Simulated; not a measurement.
# Simulated STM of V monolayer on Au(100), started ferromagnetic, part 3 of 4

Wanted: filled- and empty-state images of V monolayer on Au(100), started ferromagnetic.

Plane-wave DFT, PBE, built-in PAW (the session's first sound run).

So far, work function, upper face (eV): step 2 (relaxation) 4.15; step 3 (band densities for the images) 4.15.

In doubt: warnings of the run leave room for a lower electronic state (step 4), so energies may not be the lowest and differences between runs may mislead.

## Step 4: Another functional: hamiltonian.xc = "rpbe"

This step: plane-wave DFT, RPBE, built-in PAW; Tersoff-Hamann images, but for the change named below.

The geometry is kept and the functional is RPBE; other changes against the main runs: but for the change named below files.

The input, input.yaml:

```yaml
crystal:
  lattice:
    - [4.08, 0.0, 0.0]
    - [0.0, 4.08, 0.0]
    - [0.0, 0.0, 25.16]
  atoms:
    - { symbol: Au, position: [0.0, 0.0, 0.3378378378] }
    - { symbol: Au, position: [0.5, 0.5, 0.3378378378] }
    - { symbol: Au, position: [0.0, 0.5, 0.4189189189] }
    - { symbol: Au, position: [0.5, 0.0, 0.4189189189] }
    - { symbol: Au, position: [0.0, 0.0, 0.5043115637] }
    - { symbol: Au, position: [0.5, 0.5, 0.5043115637] }
    - { symbol: Au, position: [0.0, 0.5, 0.5916992247] }
    - { symbol: Au, position: [0.5, 0.0, 0.5916992247] }
    - { symbol: V, position: [0.0, 0.0, 0.66427521], spin: 3.0 }
    - { symbol: V, position: [0.5, 0.5, 0.66427521], spin: 3.0 }
magnetization:
  spin_polarized: true
kpoints:
  mp_grid: { grid: [14, 14, 1] }
hamiltonian:
  xc: rpbe
scf:
  occupations: { method: fermi_dirac, width: 0.05 }
  convergence: { dr2_threshold: 1.0e-09 }
  n_extra_bands: 22
efield:
  axis: 3
  dipole_correction: true
  ramp_position: 0.97
  ramp_width: 0.06
output:
  band_densities: [{ e_range: [-0.7, 0] }, { e_range: [0, 0.7] }]
  write_potential: true
  write_density: true
  volumetric_format: npy
```

Started as:

```
$ dft run input.yaml --threads 4 --pin off --max-ram 12288MiB --backend cpu --events-out ev --progress --plain --runs-dir out
```

Numbers of over 12 decimals in the logs are rounded to 6 here.

The log of the run:

```text
[...]
Crystal: 10 atoms, lattice volume = 418.823 Å³
Basis set: ecut = 420 eV, 8173 PW (Γ)
Bands: 111, of which v1, the nominal top of the filled ones, is band 89 counted from 1 (88 counted from 0)
Symmetry: 16 space group operations
k-points: 36 of 196
[...]
Starting moments: Σ|m| = 6 μB on 2 of 10 sites
[...]
SCF iter   1: F=—  HF=-111141.096271 eV  |F-HF|=—  |Δ(HF+E_count)|=         —  Δρ=4.39e-2 (↑3.48e-2 ↓4.39e-2)  dr2=5.17e1  dr2_m=3.46e0  M=2.824 μB ∫|m|=3.035 μB  β_m=0.57  ethr=3.10e-3  p=-0.000 e·Å  D=-1.72e-6 V/Å  ΔV_dip=0.00 eV  dr2_dipole=1.39e1  V_vac-E_F(+/−)=4.69/4.69 eV  ⟨swp⟩=6.8  Hψ=31405  notcnv=0  defer=162
[...]
SCF iter  19: F=-111137.791235 eV  HF=-111137.791235 eV  |F-HF|=1.16e-10  |Δ(HF+E_count)|=  1.02e-10  Δρ=9.73e-8 (↑9.73e-8 ↓8.38e-8)  dr2=1.11e-10  dr2_m=9.83e-12  M=6.052 μB ∫|m|=6.164 μB  ethr=1.00e-12  p=0.084 e·Å  D=3.65e-2 V/Å  ΔV_dip=-0.92 eV  dr2_dipole=2.89e-13  V_vac-E_F(+/−)=3.96/4.88 eV  ⟨swp⟩=12.5  Hψ=32652  notcnv=0
SCF 1 converged in 19 iterations: F = -111137.791235 eV  dr2 = 1.11e-10
[...]
SCF converged after 19 iterations
Magnetization: 6.0517 μB (92.0259 up, 85.9741 down)
Absolute magnetization: 6.1686 μB (∫|ρ↑−ρ↓|, with the PAW one-centre terms)
[...]
Per-site moments (μB) at R_I (Å): [(0.00385662, 1.190061), (0.00385662, 1.190061), (0.00341183, 1.190061), (0.00341183, 1.190061), (0.000870732, 1.190061), (0.000870732, 1.190061), (0.051590, 1.129370), (0.051590, 1.129370), (2.329849, 1.129370), (2.329849, 1.129370)]
Free energy (F): -111137.791235 eV
[...]
Internal energy: -111137.735308 eV  (E = F + TS)
E sigma→0 (E₀):  -111137.763272 eV
Entropy (-TS):   -0.055927 eV (-5.593 meV/atom)
Fermi energy:    5.268457 eV
Dipole field:    D = 0.036472 V/Å  (p = 0.084416 e·Å, saw-weighted, corrected)
Work function:   Φ+ = 3.9638 eV   Φ− = 4.8815 eV
[...]
--- Band table (eV; the first three rows and the last of 72) ---
  k-point 0 ↑: bands = [... 85 lower, 4.1552, 4.1597, 4.4022, 4.4022, 4.8574, 5.3344, 5.6074, 5.6074, ... 18 higher]
  k-point 1 ↑: bands = [... 85 lower, 4.0587, 4.1683, 4.3488, 4.4656, 4.8283, 5.3161, 5.5975, 5.6572, ... 18 higher]
  k-point 2 ↑: bands = [... 85 lower, 3.8410, 4.1893, 4.1937, 4.5733, 4.7663, 5.2614, 5.5688, 5.8819, ... 18 higher]
  k-point 35 ↓: bands = [... 85 lower, 4.8550, 5.2092, 5.2092, 5.4981, 5.4981, 5.9159, 5.9159, 6.1427, ... 18 higher]
--- Band densities, each state counted as filled ---
  window                                       electrons  max residual (eV)  cut levels
  e_range: [-0.7, 0]                 2.994898 + 1.255102             1.7e-6           0
  e_range: [0, 0.7]                  3.209184 + 2.408163             2.7e-4           0
```

Run time: 1.8 min. Hardware: 4 threads of Intel Xeon 6975P-C (Granite Rapids), shared host; peak memory 3.6 GiB.

Numbers from this step:

```
energy at zero smearing        : -111137.7633 eV
total moment                   : 6.052 μB
work function, upper face      : 3.964 eV
work function, lower face      : 4.881 eV
dipole along the normal        : 0.08442 e·Å
decay constant at -0.7 V       : 1.156 Å⁻¹
decay constant at +0.7 V       : 0.9946 Å⁻¹
step between the vacuum levels : -0.9176 eV
```

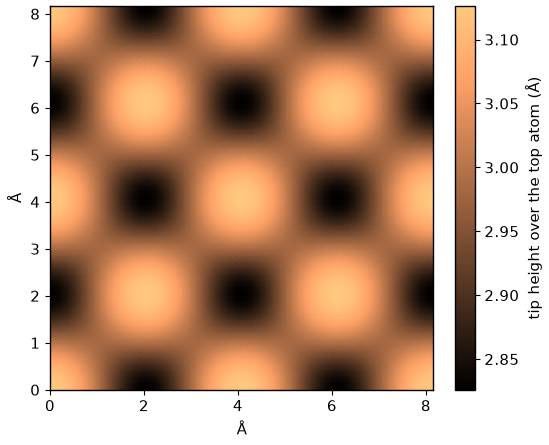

Tip height over the top atom over a1 and a2. Constant current at the density 3.562e-04 e/Å^3, sample bias -0.7 V. The cell is repeated, with its origin at the lower left corner.

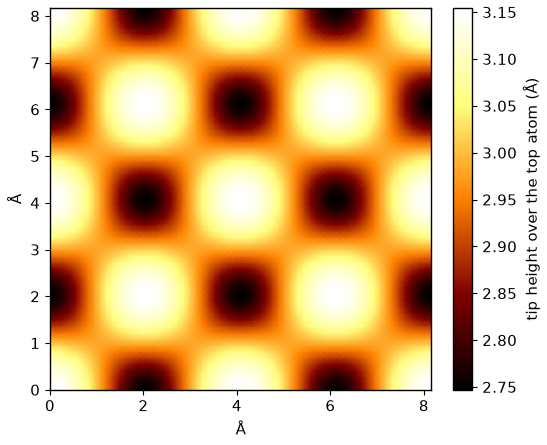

Tip height over the top atom over a1 and a2. Constant current at the density 4.086e-04 e/Å^3, sample bias -0.7 V, tip polarisation 0.4 along the up spin. The cell is repeated, with its origin at the lower left corner.

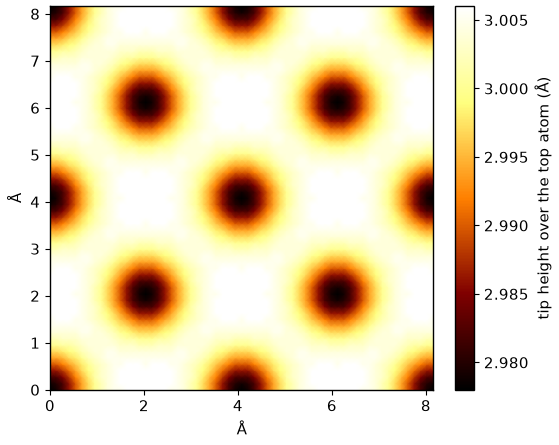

Tip height over the top atom over a1 and a2. Constant current at the density 8.859e-04 e/Å^3, sample bias +0.7 V. The cell is repeated, with its origin at the lower left corner.

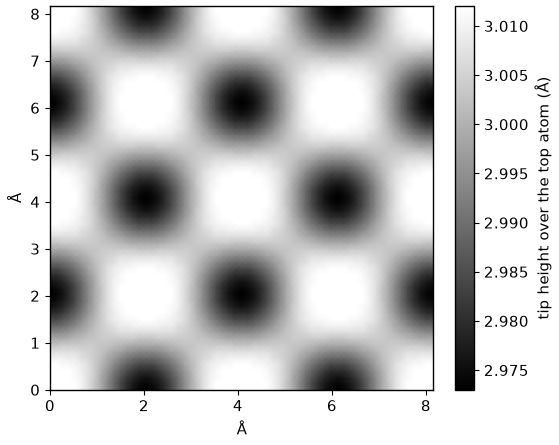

Tip height over the top atom over a1 and a2. Constant current at the density 6.743e-04 e/Å^3, sample bias +0.7 V, tip polarisation 0.4 along the up spin. The cell is repeated, with its origin at the lower left corner.

Site moment by atom:

```tsv
atom	site moment (μB)
Au1	0.00
Au2	0.00
Au3	0.00
Au4	0.00
Au5	0.00
Au6	0.00
Au7	0.05
Au8	0.05
V9	2.33
V10	2.33
```

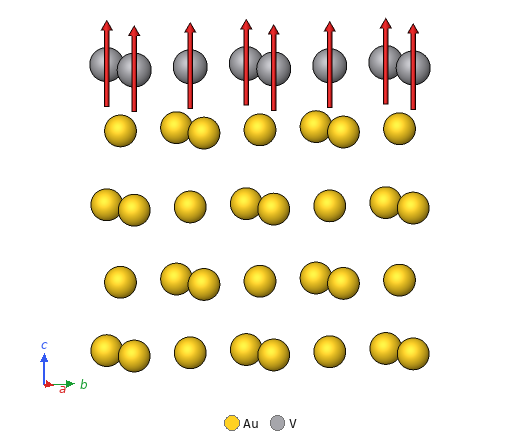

Site moment as arrows, the longest 2.33 μB. Up and down stand for the sign. Arrows give size and sign along the axis of quantisation, drawn up and down the page. 1×2×1 cells are drawn. Some periodic images of atoms are drawn too.

The work function comes to 3.96 eV, -0.19 eV from the first level.

## Step 5: Varying the input

This step: plane-wave DFT, PBE, built-in PAW; Tersoff-Hamann images.

A run with a changed input: it repeats the earlier run that gave the images with kpoints.mp_grid.grid from [14, 14, 1] to [4, 4, 1]; its output block differs too.

input.yaml, as its differences from that of step 4:

```diff
@@ -19,5 +19,5 @@
 kpoints:
-  mp_grid: { grid: [14, 14, 1] }
+  mp_grid: { grid: [4, 4, 1] }
 hamiltonian:
-  xc: rpbe
+  xc: pbe
 scf:
```

The log of the run:

```text
[...]
Crystal: 10 atoms, lattice volume = 418.823 Å³
Basis set: ecut = 420 eV, 8173 PW (Γ)
Bands: 111, of which v1, the nominal top of the filled ones, is band 89 counted from 1 (88 counted from 0)
Symmetry: 16 space group operations
k-points: 6 of 16
[...]
Starting moments: Σ|m| = 6 μB on 2 of 10 sites
[...]
SCF iter   1: F=—  HF=-111019.412224 eV  |F-HF|=—  |Δ(HF+E_count)|=         —  Δρ=4.80e-2 (↑3.93e-2 ↓4.80e-2)  dr2=5.12e1  dr2_m=4.51e0  M=2.506 μB ∫|m|=2.681 μB  β_m=0.51  ethr=3.10e-3  p=-0.000 e·Å  D=-1.72e-6 V/Å  ΔV_dip=0.00 eV  dr2_dipole=1.20e1  V_vac-E_F(+/−)=4.80/4.80 eV  ⟨swp⟩=6.8  Hψ=5215  notcnv=0  defer=39
[...]
SCF iter  22: F=-111014.968061 eV  HF=-111014.968061 eV  |F-HF|=2.04e-10  |Δ(HF+E_count)|=   4.58e-9  Δρ=1.65e-7 (↑1.41e-7 ↓1.65e-7)  dr2=2.44e-10  dr2_m=5.57e-11  M=-0.000 μB ∫|m|=0.000 μB  ethr=1.00e-12  p=0.048 e·Å  D=2.07e-2 V/Å  ΔV_dip=-0.52 eV  dr2_dipole=1.59e-11  V_vac-E_F(+/−)=4.65/5.17 eV  ⟨swp⟩=11.8  Hψ=6322  notcnv=0
SCF 1 converged in 22 iterations: F = -111014.968061 eV  dr2 = 2.44e-10
[...]
Symmetry: 8 space group operations
[...]
SCF iter  11: F=-111015.413536 eV  HF=-111015.413536 eV  |F-HF|=2.91e-10  |Δ(HF+E_count)|=  1.75e-10  Δρ=5.70e-8 (↑5.14e-8 ↓5.70e-8)  dr2=2.43e-10  dr2_m=5.29e-12  M=0.000 μB ∫|m|=4.774 μB  ethr=1.00e-12  p=0.060 e·Å  D=2.61e-2 V/Å  ΔV_dip=-0.66 eV  dr2_dipole=1.15e-10  V_vac-E_F(+/−)=4.47/5.13 eV  ⟨swp⟩=1.0  Hψ=2712  notcnv=0
SCF 2 converged in 11 iterations: F = -111015.413536 eV  dr2 = 2.43e-10
[...]
SCF iter   2: F=-111015.413536 eV  HF=-111015.413536 eV  |F-HF|=7.28e-11  |Δ(HF+E_count)|=  5.82e-11  Δρ=4.07e-8 (↑3.69e-8 ↓4.07e-8)  dr2=1.44e-10  dr2_m=2.08e-12  M=0.000 μB ∫|m|=4.774 μB  ethr=1.00e-12  p=0.060 e·Å  D=2.61e-2 V/Å  ΔV_dip=-0.66 eV  dr2_dipole=6.89e-11  V_vac-E_F(+/−)=4.47/5.13 eV  ⟨swp⟩=7.1  Hψ=2754  notcnv=0
SCF 3 converged in 2 iterations: F = -111015.413536 eV  dr2 = 1.44e-10
[...]
SCF iter   4: F=—  HF=-111015.414710 eV  |F-HF|=—  |Δ(HF+E_count)|=   8.02e-2  Δρ=6.30e-4 (↑6.30e-4 ↓4.39e-4)  dr2=4.27e-2  dr2_m=4.31e-4  M=0.005 μB ∫|m|=4.797 μB  ethr=5.62e-7  p=0.063 e·Å  D=2.72e-2 V/Å  ΔV_dip=-0.68 eV  dr2_dipole=2.13e-2  V_vac-E_F(+/−)=4.48/5.16 eV  ⟨swp⟩=1.0  Hψ=3650  notcnv=0
an SCF towards the filling of the open d shells in which the orbitals that avoid the neighbouring atoms hold both spins ahead of the others, with 8 of the crystal's symmetry operations given up, reached no lower state that the run goes on to. This is no proof of a minimum
WARN: the starting moments were not kept: 1 of 2 ended reversed and 1 kept their direction, counting a site from 0.1 of the cell's largest site moment. The largest reversed, site 8 (counted from 0, in the order of the report's site_moments_mub), started with +3.0 μB and closes at -2.1e0 μB in its sphere. The net magnetisation is 3.6e-8 μB in size, at most 0.1 of the 6 μB that the starting moments add up to as vectors [...]
[...]
SCF converged after 2 iterations
Magnetization: 0.0000 μB (89.0000 up, 89.0000 down)
Absolute magnetization: 4.7869 μB (∫|ρ↑−ρ↓|, with the PAW one-centre terms)
[...]
Per-site moments (μB) at R_I (Å): [(0.011313, 1.190061), (-0.011313, 1.190061), (1.115618337815615e-9, 1.190061), (1.1156180573636976e-9, 1.190061), (0.023953, 1.190061), (-0.023953, 1.190061), (8.834122298981829e-10, 1.129370), (8.834116187475945e-10, 1.129370), (-2.057769, 1.129370), (2.057769, 1.129370)]
Free energy (F): -111015.413536 eV
[...]
Internal energy: -111015.357884 eV  (E = F + TS)
E sigma→0 (E₀):  -111015.385710 eV
Entropy (-TS):   -0.055652 eV (-5.565 meV/atom)
Fermi energy:    4.952275 eV
Dipole field:    D = 0.026085 V/Å  (p = 0.060374 e·Å, saw-weighted, corrected)
Work function:   Φ+ = 4.4707 eV   Φ− = 5.1270 eV
[...]
--- Band table (eV; the first three rows and the last of 12) ---
  k-point 0 ↑: bands = [... 85 lower, 3.9990, 4.7754, 4.7775, 4.7775, 4.9063, 6.2195, 6.6919, 6.6919, ... 18 higher]
  k-point 1 ↑: bands = [... 85 lower, 4.1378, 4.2256, 4.7291, 4.9238, 5.1119, 5.3132, 6.0458, 6.7855, ... 18 higher]
  k-point 2 ↑: bands = [... 85 lower, 4.0575, 4.4073, 4.5527, 4.8020, 5.0856, 5.2270, 5.6355, 5.9530, ... 18 higher]
  k-point 5 ↓: bands = [... 85 lower, 4.5516, 4.5516, 4.6807, 4.9216, 4.9448, 5.1822, 5.1822, 5.2291, ... 18 higher]
--- Band densities, each state counted as filled ---
  window                                       electrons  max residual (eV)  cut levels
  e_range: [-0.7, 0]                 3.000000 + 3.000000             2.7e-6           0
  e_range: [0, 0.7]                  1.937500 + 1.937500             2.1e-6           0
```

Elapsed: 1.9 min, on 4 threads; peak memory 2 GiB.

```tsv
quantity	this run	earlier run	difference
work function, upper face (eV)	4.471	4.154	0.32
work function, lower face (eV)	5.127	5.057	0.070
dipole along the normal (e·Å)	0.06037	0.08306	-0.023
total moment (μB)	3.70e-8	5.666	-5.7
decay constant at -0.7 V (Å⁻¹)	1.089	1.187	-0.099
corrugation at -0.7 V, setpoint from 3 Å (Å)	0.007579	0.2174	-0.21
corrugation at -0.7 V, setpoint from 3 Å, polarised tip (Å)	0.09074	0.3193	-0.23
decay constant at +0.7 V (Å⁻¹)	1.098	1.035	0.064
corrugation at +0.7 V, setpoint from 3 Å (Å)	0.03073	0.02906	0.0017
```

What moves beyond 0.01 in its unit (for the dipole 0.5 % and 5e-5 e·Å, for corrugations under 0.1 Å a tenth of their size): total moment (-5.67 μB), dipole along the normal (-0.0227 e·Å), work function, upper face (+0.316 eV), corrugation at -0.7 V, setpoint from 3 Å, polarised tip (-0.229 Å) and corrugation at -0.7 V, setpoint from 3 Å (-0.21 Å), among others.

The change shows in the results, which are not taken further.

(Part 3 of 4 ends here.)

[Logs are printed without paths, hosts, clocks, repeated set-up lines and the standing remarks that a program may print on its own settings, such as how far it seeks lower states.]

[Hosts, paths, dates, database ids (printed as entryN), source tags and the programs' standing remarks are cut or masked in the printed files.]
